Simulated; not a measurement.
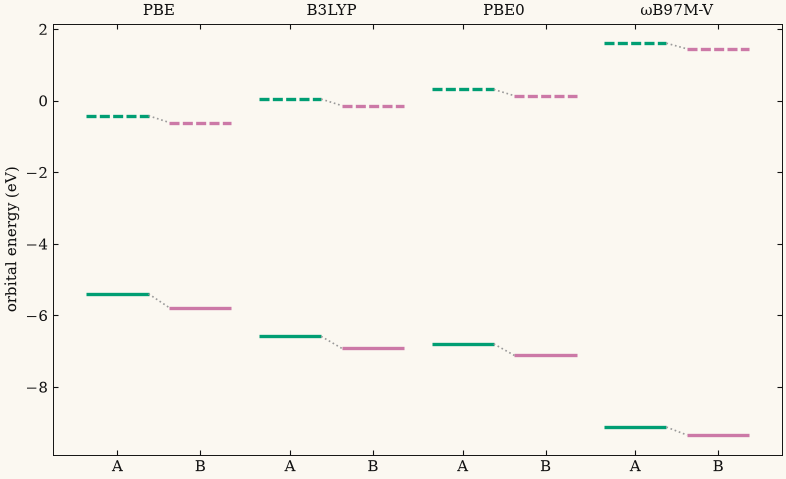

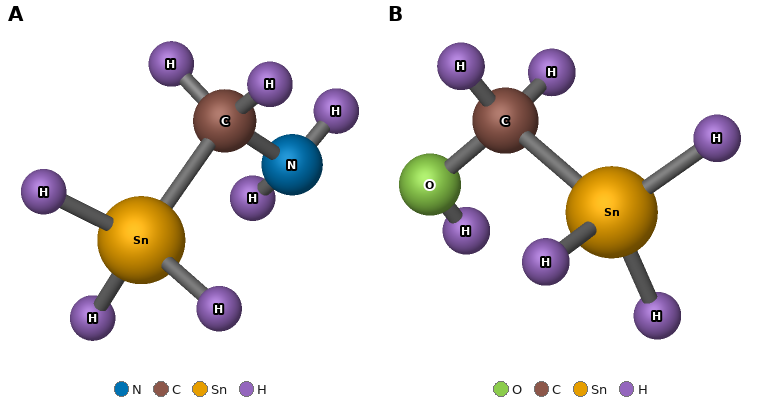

One change: A, CH₇NSn (SMILES N[CH2][SnH3]), becomes B, CH₆OSn (SMILES O[CH2][SnH3]). NH₂ on C is replaced by OH. HOMO (solid) and LUMO (dashed) computed in def2-TZVPP at PBE0-D4/def2-TZVP geometries, both minima by their frequencies, gas phase. Empty levels above zero depend strongly on the basis.

**What does the change do to HOMO and LUMO?**

PBE: the HOMO falls by 0.39 eV, the LUMO falls by 0.19 eV, and the separation goes from 4.98 to 5.17 eV. B3LYP: the HOMO falls by 0.34 eV, the LUMO falls by 0.18 eV, and the separation goes from 6.63 to 6.78 eV. PBE0: the HOMO falls by 0.32 eV, the LUMO falls by 0.18 eV, and the separation goes from 7.11 to 7.26 eV. ωB97M-V: the HOMO falls by 0.22 eV, the LUMO falls by 0.16 eV, and the separation goes from 10.73 to 10.79 eV.

**Do the functionals agree on the effect?**

They agree on the direction for both levels; the HOMO shift lies between −0.39 and −0.22 eV and the LUMO shift between −0.19 and −0.16 eV, while the separations themselves differ by up to 5.7 eV between functionals.

Caveats: core potentials past krypton; spin-orbit coupling is left out, and with Sn it can shift these values.
